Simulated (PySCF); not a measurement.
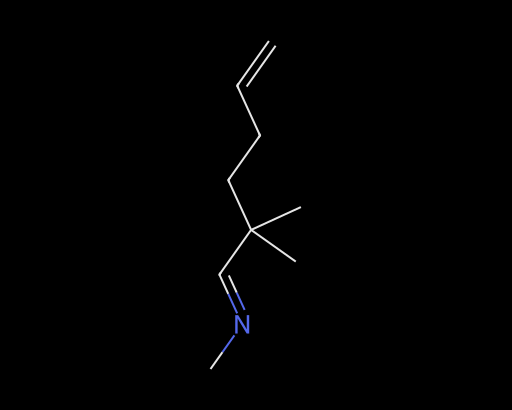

Simulated data, not a measurement (program: PySCF).

A structural formula.

Question: Give its SMILES.

Answer: C=CCCC(C)(C)/C=N/C

Question: What is the molecular formula?

Answer: C9H17N.

Question: An optimisation with PBE0-D3(BJ)/def2-SVP gave a structure of which point group?

Answer: C1. Other conformers may differ.

Timing: the PBE0-D3(BJ)/def2-SVP geometry optimisation behind this (27 atoms in its input) needed 4.6 min of wall time on one thread (processor not recorded).
